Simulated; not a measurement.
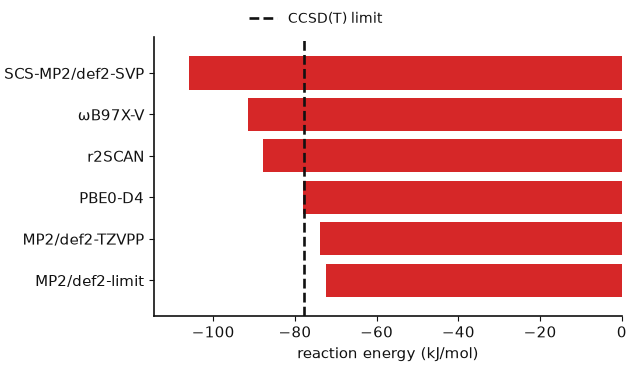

Electronic reaction energy of HfH₄SO₃ ([OH][Hf]([OH])([OH])[SH]) + HF (F) → HfH₃O₃F ([OH][Hf]([OH])([OH])[F]) + H₂S (S) (SMILES in brackets) at several levels (functionals in def2-TZVPP unless a basis is named), isolated molecules at PBE0-D4 triple-zeta geometries, minima by their frequencies, no zero-point or thermal terms. The line is frozen-core CCSD(T) at the basis limit (MP2 extrapolated from triple and quadruple zeta, plus CCSD(T) less MP2 in a smaller set). No dispersion term is added to r2SCAN. The distance of SCS-MP2/def2-SVP and MP2/def2-TZVPP to the limit includes basis error. Core potentials past Kr.

What range do the values span, the line included?

From −106.0 kJ/mol (SCS-MP2/def2-SVP) to −72.3 kJ/mol (MP2/def2-limit).

What do zero-point energy and temperature add?

Zero-point change −3.2 kJ/mol; at 298.15 K and 1 bar the CCSD(T) limit plus thermal terms gives an enthalpy of reaction of −82.6 and a free energy of −81.0 kJ/mol (harmonic PBE0-D4 modes, ideal gas).

Known limits of this run: outer-core shells are correlated without core-valence functions, which makes the correlated values less sure; spin-orbit coupling is left out, and with Hf it can shift these values.
